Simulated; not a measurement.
```sh
dft run in.yaml --threads 4 --pin off --events-out ev --progress --plain --max-ram 9574MiB
```

```yaml
crystal:
  periodic: [false, false, false]
  atoms:
    - {symbol: B, position_ang: [-0.158100, 0.668534, -0.107117]}
    - {symbol: H, position_ang: [1.138956, 1.793840, -0.081643]}
    - {symbol: O, position_ang: [-0.764082, 0.818811, -1.345867]}
    - {symbol: O, position_ang: [-0.888546, 0.992008, 1.041114]}
    - {symbol: H, position_ang: [1.175331, 0.506812, -0.111236]}
    - {symbol: Si, position_ang: [0.336931, -1.422340, -0.022339]}
    - {symbol: H, position_ang: [-1.435513, 1.508130, -1.303508]}
    - {symbol: H, position_ang: [-0.420890, 0.865281, 1.871090]}
    - {symbol: H, position_ang: [1.174562, -1.999929, -1.115304]}
    - {symbol: H, position_ang: [-1.069559, -1.909913, -0.128091]}
    - {symbol: H, position_ang: [0.910908, -1.821136, 1.302902]}
basis:
  gaussian: {orbitals: def2-SVP}
hamiltonian: {xc: pbe0, dispersion: d4}
phonons: {}
scf: {lower_state_search: off}
```

Geometry: start.

Work out the structure from the coordinates.

Formula BH7O2Si. Judged by distances it falls into 2 fragments: BH6O2Si, H. Coordination, clear cases only: 2 O bent.

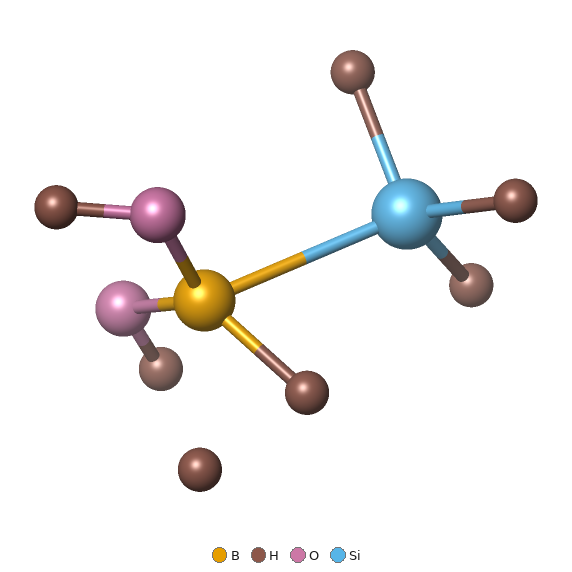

Timing: a run of the PBE0-D4/def2-SVP calculation behind this (11 atoms in its input) took 49 s (wall time) on 4 threads of Arm Neoverse V1. The host was shared with other jobs. The program was a development build.
